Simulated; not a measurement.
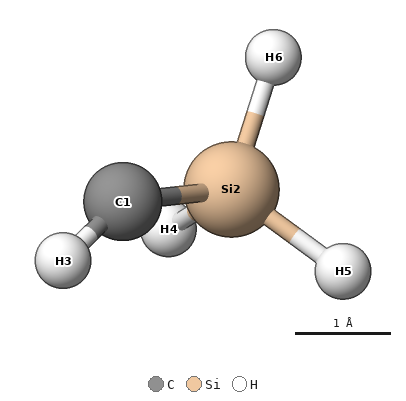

The structure as given in the input (ball-and-stick view, seen at a tilt; atoms are numbered from 1 in the order of the input). Bond lengths as drawn: C–H 1.07 Å, C–Si 1.81 Å and H–Si 1.46 to 1.47 Å.

Run report: CH4Si (charge −1), geometry relaxation

System: CH4Si, charge −1, multiplicity 2.
Method: CCSD(T)/ANO-RCC-VDZ, UHF, sfX2C.

The geometry comes from this level: GFN2-xTB. Figures and captions count atoms from 1; the log counts them from 0 in places.

## The input
```yaml
crystal:
  periodic: [false, false, false]
  atoms:
    - symbol: C
      position_ang: [0.667310, -0.852170, 0.734600]
    - symbol: Si
      position_ang: [-0.258900, 0.404300, -0.178590]
    - symbol: H
      position_ang: [1.137890, -1.813490, 0.730980]
    - symbol: H
      position_ang: [-1.544120, -0.143200, -0.644620]
    - symbol: H
      position_ang: [0.511450, 0.860970, -1.347520]
    - symbol: H
      position_ang: [-0.513620, 1.543590, 0.705170]
basis:
  gaussian:
    orbitals: ANO-RCC-VDZ.json
    fitting: {mean_field: def2-universal-jkfit}
    nuclear_model: gaussian
total_charge: -1
magnetization: {spin_polarized: true, initial_magnetization: 1}
correlation: {method: ccsd_t, frozen_orbitals: {C: 1, H: 0, Si: 5}, diis_vectors: 3}
relax: {escape_saddle: false}
```

Launched with:
```bash
dft run input.yaml --threads 1 --pin off --max-ram 2610MiB --events-out events.jsonl --progress --plain --runs-dir runs
```

## Output
```
The last accepted step is kept in runs//last_step.txt (removed where the run ends without a failure and the disk answers)
Functional definition: HF
  name "HF"
  exchange = exact_x
  correlation = 0
275 factors; integrals over basis functions are off by at most 3.7e-2 eV
mean field evaluation 1: about -8965.9622 eV, gradient 1.1e1 eV
mean field evaluation 2: about -8967.1009 eV, gradient 4.0e0 eV
mean field evaluation 4: about -8967.2772 eV, gradient 4.8e-1 eV
mean field evaluation 8: about -8967.2869 eV, gradient 2.6e-6 eV
mean field evaluation 16: about -8967.2869 eV, gradient 2.3e-2 eV
mean field evaluation 32: about -8967.1738 eV, gradient 1.3e0 eV
mean field evaluation 64: about -8967.1189 eV, gradient 2.7e-2 eV
mean field evaluation 96: about -8966.8555 eV, gradient 2.1e0 eV
mean field evaluation 128: about -8966.7713 eV, gradient 2.1e0 eV
mean field evaluation 160: about -8966.7743 eV, gradient 2.1e0 eV
mean field evaluation 192: about -8965.5629 eV, gradient 6.6e-1 eV
mean field evaluation 224: about -8963.4012 eV, gradient 2.8e0 eV
mean field evaluation 256: about -8964.3302 eV, gradient 5.2e-4 eV
mean field -8967.28688737 eV, -329.5417148655 hartree, gradient 2.6e-6 eV, S^2 0.767323; 12 other end points of the search recorded, 0 dependent functions left out
determinant -8967.28688737 eV, -329.5417148655 hartree, with singles and doubles -8971.56529181 eV, -329.6989433285 hartree
determinant -8967.11891325 eV, -329.5355419304 hartree, with singles and doubles -8971.37228543 eV, -329.6918504749 hartree
determinant -8965.50300772 eV, -329.4761584975 hartree, with singles and doubles -8969.79022109 eV, -329.6337106828 hartree
determinant -8965.45027734 eV, -329.4742206918 hartree, with singles and doubles -8969.51014405 eV, -329.6234180415 hartree
determinant -8967.28688737 eV, -329.5417148655 hartree, with singles and doubles -8971.56769582 eV, -329.6990316742 hartree
determinant -8967.11891325 eV, -329.5355419304 hartree, with singles and doubles -8971.37396303 eV, -329.6919121256 hartree
6 core orbitals not correlated: weight in the atoms' cores, before any rotation towards them, 1.000 or more for the frozen orbitals, at most 0.000 for the correlated occupied ones
reference -8967.28688737 eV, -329.5417148655 hartree; 7, 6 occupied and 17, 18 virtual orbitals, 275 factors
second order -3.48902131 eV of doubles, -0.00000000 eV of singles
cycle   1  -4.28080665 eV  change    1.8e-6 eV  update   2.1e-6
cycle   2  -4.28080566 eV  change    9.8e-7 eV  update   1.6e-6
cycle   3  -4.28080604 eV  change   -3.7e-7 eV  update   9.0e-7
cycle   4  -4.28080689 eV  change   -8.5e-7 eV  update   6.5e-7
cycle   5  -4.28080694 eV  change   -4.9e-8 eV  update   3.9e-7
cycle   6  -4.28080676 eV  change    1.8e-7 eV  update   2.6e-7
cycle   7  -4.28080663 eV  change    1.3e-7 eV  update   2.0e-7
cycle   8  -4.28080657 eV  change    6.2e-8 eV  update   1.9e-7
cycle   1  -4.28080654 eV  update   1.8e-7
cycle   2  -4.28080655 eV  change   -4.6e-9 eV  update   1.6e-7
cycle   3  -4.28080655 eV  change   -1.8e-9 eV  update   1.6e-7
cycle   4  -4.28080656 eV  change   -8.8e-9 eV  update   1.5e-7
cycle   5  -4.28080654 eV  change    1.8e-8 eV  update   1.1e-7
cycle   6  -4.28080654 eV  change    1.8e-9 eV  update   6.3e-8
perturbative correction -0.11157386 eV, -0.0041002636 hartree
the calculation of the forces begins
relax step   1: F+E_penalty+E_count = -8971.67926777 eV  Δ(F+E_penalty+E_count) = +0.000e0 eV  max|allowed force component| = 2.806e0 eV/Å  Δτ_max = 0.0000 Å  (863 SCF iters, accepted)
these checks for a lower state are left out or cut short: starts, cluster_reference, orbital_swaps, neighbouring_geometries, increment
275 factors; integrals over basis functions are off by at most 4.5e-2 eV
mean field -8967.69466640 eV, -329.5567004685 hartree, gradient 2.7e-6 eV, S^2 0.767266; 0 other end points of the search recorded, 0 dependent functions left out
[... from here on the field's lines of each further geometry are left out, up to the last ...]
relax step   2: F+E_penalty+E_count = -8972.27919261 eV  Δ(F+E_penalty+E_count) = -5.999e-1 eV  max|allowed force component| = 1.019e0 eV/Å  Δτ_max = 0.1878 Å  (43 SCF iters, accepted)
relax step   3: F+E_penalty+E_count = -8972.44069900 eV  Δ(F+E_penalty+E_count) = -1.615e-1 eV  max|allowed force component| = 1.567e0 eV/Å  Δτ_max = 0.2000 Å  (47 SCF iters, accepted)
relax step   4: F+E_penalty+E_count = -8972.53353286 eV  Δ(F+E_penalty+E_count) = -9.283e-2 eV  max|allowed force component| = 1.442e0 eV/Å  Δτ_max = 0.1330 Å  (45 SCF iters, accepted)
relax step   5: F+E_penalty+E_count = -8972.59090508 eV  Δ(F+E_penalty+E_count) = -5.737e-2 eV  max|allowed force component| = 5.598e-1 eV/Å  Δτ_max = 0.0917 Å  (39 SCF iters, accepted)
relax step   6: F+E_penalty+E_count = -8972.59970673 eV  Δ(F+E_penalty+E_count) = -8.802e-3 eV  max|allowed force component| = 1.403e-1 eV/Å  Δτ_max = 0.0568 Å  (38 SCF iters, accepted)
relax step   7: F+E_penalty+E_count = -8972.60550957 eV  Δ(F+E_penalty+E_count) = -5.803e-3 eV  max|allowed force component| = 8.523e-2 eV/Å  Δτ_max = 0.0248 Å  (34 SCF iters, accepted)
relax step   8: F+E_penalty+E_count = -8972.60627704 eV  Δ(F+E_penalty+E_count) = -7.675e-4 eV  max|allowed force component| = 1.562e-2 eV/Å  Δτ_max = 0.0115 Å  (33 SCF iters, accepted)
relax step   9: F+E_penalty+E_count = -8972.60603004 eV  Δ(F+E_penalty+E_count) = +2.470e-4 eV  max|allowed force component| = 4.623e-2 eV/Å  Δτ_max = 0.0191 Å  (34 SCF iters, rejected (line search))
relax step  10: F+E_penalty+E_count = -8972.60638901 eV  Δ(F+E_penalty+E_count) = -1.120e-4 eV  max|allowed force component| = 1.227e-2 eV/Å  Δτ_max = 0.0095 Å  (35 SCF iters, accepted)
6 core orbitals not correlated: weight in the atoms' cores, before any rotation towards them, 1.000 or more for the frozen orbitals, at most 0.000 for the correlated occupied ones
reference -8967.96103788 eV, -329.5664894397 hartree; 7, 6 occupied and 17, 18 virtual orbitals, 275 factors
second order -3.64773036 eV of doubles, -0.00000000 eV of singles
cycle   1  -4.17063890 eV  change   -5.2e-1 eV  update   8.0e-2
cycle   2  -4.44423187 eV  change   -2.7e-1 eV  update   3.1e-2
cycle   3  -4.50753650 eV  change   -6.3e-2 eV  update   1.5e-2
cycle   4  -4.51088989 eV  change   -3.4e-3 eV  update   6.8e-3
cycle   5  -4.51109247 eV  change   -2.0e-4 eV  update   3.3e-3
cycle   6  -4.51092714 eV  change    1.7e-4 eV  update   1.7e-3
cycle   7  -4.51163931 eV  change   -7.1e-4 eV  update   9.3e-4
cycle   8  -4.51202862 eV  change   -3.9e-4 eV  update   4.4e-4
cycle   9  -4.51245203 eV  change   -4.2e-4 eV  update   2.5e-4
cycle  10  -4.51253282 eV  change   -8.1e-5 eV  update   1.5e-4
cycle  11  -4.51256614 eV  change   -3.3e-5 eV  update   1.0e-4
cycle  12  -4.51256973 eV  change   -3.6e-6 eV  update   7.5e-5
cycle  13  -4.51255759 eV  change    1.2e-5 eV  update   5.3e-5
cycle  14  -4.51256013 eV  change   -2.5e-6 eV  update   3.6e-5
cycle  15  -4.51255428 eV  change    5.8e-6 eV  update   2.2e-5
cycle  16  -4.51255865 eV  change   -4.4e-6 eV  update   1.1e-5
cycle  17  -4.51255823 eV  change    4.2e-7 eV  update   6.1e-6
cycle  18  -4.51255957 eV  change   -1.3e-6 eV  update   3.9e-6
cycle  19  -4.51255971 eV  change   -1.5e-7 eV  update   2.6e-6
cycle  20  -4.51255974 eV  change   -3.0e-8 eV  update   1.5e-6
cycle  21  -4.51255990 eV  change   -1.6e-7 eV  update   1.1e-6
cycle  22  -4.51255989 eV  change    1.3e-8 eV  update   8.4e-7
cycle  23  -4.51255998 eV  change   -9.1e-8 eV  update   6.4e-7
cycle  24  -4.51256001 eV  change   -2.7e-8 eV  update   4.7e-7
perturbative correction -0.13281501 eV, -0.0048808615 hartree
the calculation of the forces begins
relax step  11: F+E_penalty+E_count = -8972.60641289 eV  Δ(F+E_penalty+E_count) = -2.388e-5 eV  max|allowed force component| = 1.829e-3 eV/Å  Δτ_max = 0.0027 Å  (31 SCF iters, accepted)
275 factors; integrals over basis functions are off by at most 4.8e-2 eV
mean field evaluation 320: about -8967.9291 eV, gradient 1.3e0 eV
mean field evaluation 352: about -8964.6310 eV, gradient 1.9e-4 eV
mean field evaluation 384: about -8964.9336 eV, gradient 2.0e0 eV
mean field -8967.96103788 eV, -329.5664894397 hartree, gradient 1.2e-6 eV, S^2 0.770603; 7 other end points of the search recorded, 0 dependent functions left out
determinant -8967.96103788 eV, -329.5664894397 hartree, with singles and doubles -8972.47204636 eV, -329.7322659437 hartree
determinant -8966.68123942 eV, -329.5194577140 hartree, with singles and doubles -8971.21062041 eV, -329.6859093951 hartree
determinant -8964.63099408 eV, -329.4441125875 hartree, with singles and doubles -8969.04450368 eV, -329.6063060734 hartree
6 core orbitals not correlated: weight in the atoms' cores, before any rotation towards them, 1.000 or more for the frozen orbitals, at most 0.000 for the correlated occupied ones
reference -8967.96103788 eV, -329.5664894397 hartree; 7, 6 occupied and 17, 18 virtual orbitals, 275 factors
second order -3.64773036 eV of doubles, -0.00000000 eV of singles
cycle   1  -4.51137577 eV  change   -3.7e-4 eV  update   1.7e-3
cycle   2  -4.51192955 eV  change   -5.5e-4 eV  update   1.3e-3
cycle   3  -4.51203230 eV  change   -1.0e-4 eV  update   6.2e-4
cycle   4  -4.51227741 eV  change   -2.5e-4 eV  update   2.7e-4
cycle   5  -4.51256126 eV  change   -2.8e-4 eV  update   1.3e-4
cycle   6  -4.51262350 eV  change   -6.2e-5 eV  update   9.8e-5
cycle   7  -4.51263253 eV  change   -9.0e-6 eV  update   7.5e-5
cycle   8  -4.51254808 eV  change    8.4e-5 eV  update   4.8e-5
cycle   9  -4.51251536 eV  change    3.3e-5 eV  update   3.4e-5
cycle  10  -4.51252300 eV  change   -7.6e-6 eV  update   2.1e-5
cycle  11  -4.51254632 eV  change   -2.3e-5 eV  update   1.2e-5
cycle  12  -4.51255879 eV  change   -1.2e-5 eV  update   7.3e-6
cycle  13  -4.51256331 eV  change   -4.5e-6 eV  update   5.0e-6
cycle  14  -4.51256195 eV  change    1.4e-6 eV  update   3.6e-6
cycle  15  -4.51256001 eV  change    1.9e-6 eV  update   2.6e-6
cycle  16  -4.51255901 eV  change    1.0e-6 eV  update   2.0e-6
cycle  17  -4.51255885 eV  change    1.6e-7 eV  update   1.7e-6
cycle  18  -4.51255924 eV  change   -3.9e-7 eV  update   1.2e-6
cycle  19  -4.51255968 eV  change   -4.4e-7 eV  update   7.1e-7
cycle  20  -4.51256008 eV  change   -4.0e-7 eV  update   4.7e-7
```

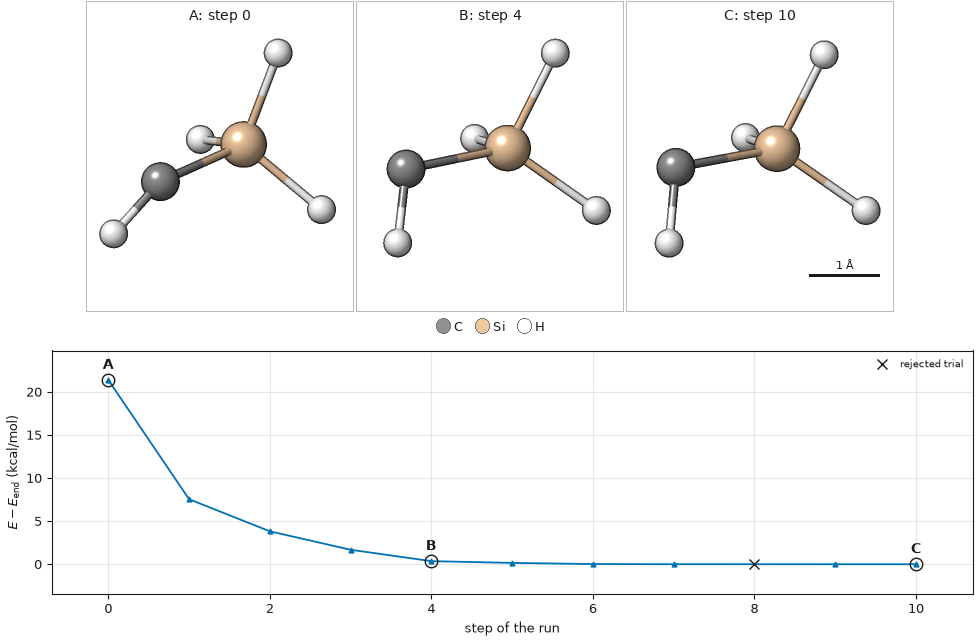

Frames of the relaxation (ball-and-stick view, seen at a tilt) above the curves, on which the letters mark them (the first geometry is step 0 here and step 1 in the log).

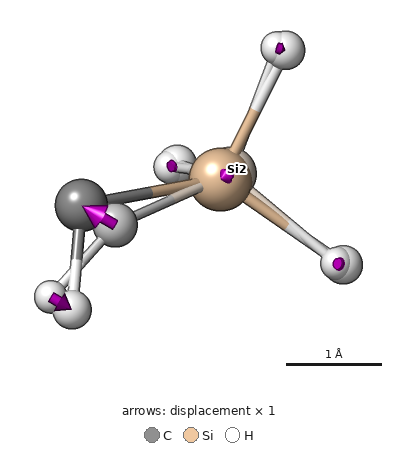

Start (faint) and end (solid) with the displacements as pink arrows, at true length (ball-and-stick view, seen at a tilt). The two geometries are laid on each other by the best rigid fit. The energy falls by 21.4 kcal/mol in 10 geometry steps. The largest force component goes from 2.8 to 0.0018 eV/Å. The line search rejected the trial step at point 8 (counted from 0) and went back. C1 moves most after the best rigid fit: 0.42 Å. By element the largest moves are C 0.42 Å, H 0.26 Å, Si 0.15 Å. Distances before and after: Si2–H5 1.473 → 1.590 Å, C1–Si2 1.808 → 1.914 Å, Si2–H4 1.473 → 1.558 Å, Si2–H6 1.464 → 1.544 Å. Among the angles that change: Si2–C1–H3 147.9° → 111.1°, C1–Si2–H5 110.4° → 129.4°, H4–Si2–H5 108.7° → 98.9°. (Atoms are counted from 1 in the order of the input.)

```
perturbative correction -0.13281495 eV, -0.0048808592 hartree
the calculation of the forces begins
Total energy: -8972.60641290 eV, -329.7372038231 hartree
Relativity: scalar
Atom 0 at     0.508832    -1.041608     1.064986 Å, force     0.000336    -0.001184     0.000168 eV/Å
Atom 1 at    -0.180104     0.294892    -0.119894 Å, force    -0.001458    -0.001650     0.000913 eV/Å
Atom 2 at     1.278763    -1.698454     0.540490 Å, force     0.000338    -0.000024     0.000539 eV/Å
Atom 3 at    -1.589932    -0.062955    -0.678881 Å, force     0.001829     0.000654    -0.001176 eV/Å
Atom 4 at     0.462973     0.900341    -1.442061 Å, force    -0.001760     0.000564    -0.000242 eV/Å
Atom 5 at    -0.480521     1.607784     0.635380 Å, force     0.000716     0.001640    -0.000203 eV/Å
Dipole moment:     0.029153     0.178562    -0.411021 e Å
```

## Trajectory as extended XYZ (Å, eV, eV/Å), 11 frames, from step=1 to step=11
```
6
Properties=species:S:1:pos:R:3:forces:R:3 step=1 energy=-8971.67927
C     0.6673   -0.8522    0.7346   -0.0653   1.0195   1.2872
Si   -0.2589    0.4043   -0.1786    1.8298  -2.8064   1.3441
H     1.1379   -1.8135    0.7310    0.2451  -1.0014  -0.7243
H    -1.5441   -0.1432   -0.6446   -1.6456   0.1797  -0.6886
H     0.5114    0.8610   -1.3475    0.3052   1.1378  -1.3598
H    -0.5136    1.5436    0.7052   -0.6693   1.4709   0.1415
6
Properties=species:S:1:pos:R:3:forces:R:3 step=2 energy=-8972.27919
C     0.7504   -0.9318    0.8644    0.1170   0.4593   1.0188
Si   -0.1790    0.2867   -0.1136   -0.1635   0.0870  -0.3683
H     1.1907   -1.9298    0.7202   -0.1476  -0.1262  -0.6207
H    -1.6057   -0.0236   -0.6631   -0.2056  -0.2706  -0.1397
H     0.4446    0.9796   -1.3648    0.2205  -0.0602  -0.2879
H    -0.6009    1.6190    0.5569    0.1793  -0.0892   0.3978
6
Properties=species:S:1:pos:R:3:forces:R:3 step=3 energy=-8972.44070
C     0.6130   -0.9078    1.0078    0.6931  -1.5671   0.8334
Si   -0.1731    0.2427   -0.1568   -0.6673   1.3474  -0.7425
H     1.2336   -1.7950    0.6372   -0.2290   0.4067  -0.0786
H    -1.6502   -0.0220   -0.6836    0.3440  -0.2559  -0.0097
H     0.4701    0.9729   -1.4425   -0.1021  -0.2507  -0.0156
H    -0.4934    1.5092    0.6378   -0.0387   0.3195   0.0130
6
Properties=species:S:1:pos:R:3:forces:R:3 step=4 energy=-8972.53353
C     0.5061   -0.9693    1.0575    1.0157  -1.4416   0.0905
Si   -0.1732    0.2806   -0.1258   -0.5193   0.7364  -0.7325
H     1.2706   -1.7173    0.5577   -0.6125   0.5867   0.4293
H    -1.6135   -0.0695   -0.6939    0.3059   0.0394   0.1044
H     0.4705    0.9159   -1.4719   -0.1219  -0.1132   0.2356
H    -0.4604    1.5596    0.6765   -0.0679   0.1923  -0.1273
6
Properties=species:S:1:pos:R:3:forces:R:3 step=5 energy=-8972.59090
C     0.5203   -1.0519    1.0474   -0.5400   0.5598   0.3047
Si   -0.1782    0.3080   -0.1170    0.1976  -0.1346   0.1616
H     1.2642   -1.7145    0.5493    0.4189  -0.3107  -0.3496
H    -1.5707   -0.0786   -0.6702   -0.1307   0.0150  -0.0449
H     0.4606    0.9031   -1.4458   -0.0134   0.0587  -0.0027
H    -0.4963    1.6338    0.6363    0.0677  -0.1883  -0.0692
6
Properties=species:S:1:pos:R:3:forces:R:3 step=6 energy=-8972.59971
C     0.5050   -1.0334    1.0799    0.0334  -0.0018  -0.0718
Si   -0.1657    0.2910   -0.1285   -0.1403   0.0696   0.0141
H     1.2576   -1.6980    0.5466    0.1066  -0.1359   0.0226
H    -1.5750   -0.0772   -0.6818   -0.0140   0.0001  -0.0073
H     0.4407    0.9295   -1.4530    0.0711  -0.0715   0.0008
H    -0.4626    1.5881    0.6368   -0.0569   0.1395   0.0417
6
Properties=species:S:1:pos:R:3:forces:R:3 step=7 energy=-8972.60551
C     0.5135   -1.0328    1.0622    0.0466  -0.0596   0.0009
Si   -0.1776    0.3005   -0.1229    0.0227  -0.0757  -0.0152
H     1.2733   -1.7158    0.5503   -0.0650   0.0852   0.0039
H    -1.5854   -0.0704   -0.6806    0.0049   0.0159   0.0055
H     0.4557    0.9124   -1.4478    0.0008   0.0053   0.0033
H    -0.4795    1.6061    0.6388   -0.0099   0.0289   0.0015
6
Properties=species:S:1:pos:R:3:forces:R:3 step=8 energy=-8972.60628
C     0.5118   -1.0377    1.0646   -0.0098   0.0097   0.0138
Si   -0.1774    0.2972   -0.1212    0.0045  -0.0097   0.0084
H     1.2724   -1.7065    0.5436    0.0121  -0.0012  -0.0156
H    -1.5851   -0.0690   -0.6782   -0.0091   0.0065  -0.0061
H     0.4593    0.9077   -1.4449    0.0020  -0.0041   0.0038
H    -0.4809    1.6083    0.6361    0.0002  -0.0012  -0.0044
6
Properties=species:S:1:pos:R:3:forces:R:3 step=9 energy=-8972.60603 accepted=F
C     0.5098   -1.0427    1.0661   -0.0099  -0.0180  -0.0011
Si   -0.1858    0.2901   -0.1178    0.0227   0.0462  -0.0384
H     1.2846   -1.6924    0.5395   -0.0059  -0.0016   0.0053
H    -1.5966   -0.0565   -0.6850    0.0176  -0.0085   0.0251
H     0.4644    0.8949   -1.4386   -0.0097  -0.0096   0.0075
H    -0.4764    1.6066    0.6358   -0.0148  -0.0085   0.0016
6
Properties=species:S:1:pos:R:3:forces:R:3 step=10 energy=-8972.60639
C     0.5087   -1.0417    1.0652    0.0093  -0.0023   0.0003
Si   -0.1791    0.2960   -0.1189   -0.0103  -0.0123  -0.0086
H     1.2774   -1.6995    0.5394   -0.0042   0.0041   0.0046
H    -1.5880   -0.0648   -0.6785    0.0001   0.0041   0.0004
H     0.4620    0.9008   -1.4417    0.0046   0.0028  -0.0031
H    -0.4810    1.6092    0.6344    0.0005   0.0035   0.0063
6
Properties=species:S:1:pos:R:3:forces:R:3 step=11 energy=-8972.60641
C     0.5088   -1.0416    1.0650    0.0003  -0.0012   0.0002
Si   -0.1801    0.2949   -0.1199   -0.0015  -0.0016   0.0009
H     1.2788   -1.6985    0.5405    0.0003   0.0000   0.0005
H    -1.5899   -0.0630   -0.6789    0.0018   0.0007  -0.0012
H     0.4630    0.9003   -1.4421   -0.0018   0.0006  -0.0002
H    -0.4805    1.6078    0.6354    0.0007   0.0016  -0.0002
```

## Summary

```json
{"quantity": "outcome", "value": "converged"}
{"quantity": "total energy", "value": "−329.737204 hartree"}
{"quantity": "SCF energy", "value": "−329.566489 hartree"}
{"quantity": "MP2 energy", "value": "−329.700541 hartree"}
{"quantity": "CCSD energy", "value": "−329.732323 hartree"}
{"quantity": "correlation energy", "value": "−0.170714 hartree"}
{"quantity": "(T) correction", "value": "−0.004881 hartree"}
{"quantity": "basis functions", "value": "30"}
{"quantity": "largest force", "value": "0.002 eV/Å"}
{"quantity": "T1 diagnostic", "value": "0.020"}
{"quantity": "⟨S²⟩", "value": "0.771"}
{"quantity": "SCF solution under orbital rotations", "value": "stable"}
{"quantity": "hardware", "value": "1 thread of Arm Neoverse V2, 128 GiB of memory available, shared host"}
{"quantity": "wall time", "value": "19 s"}
{"quantity": "peak memory", "value": "0.11 GiB"}
```

Settings chosen away from the usual ones: partner set to anion (from base).
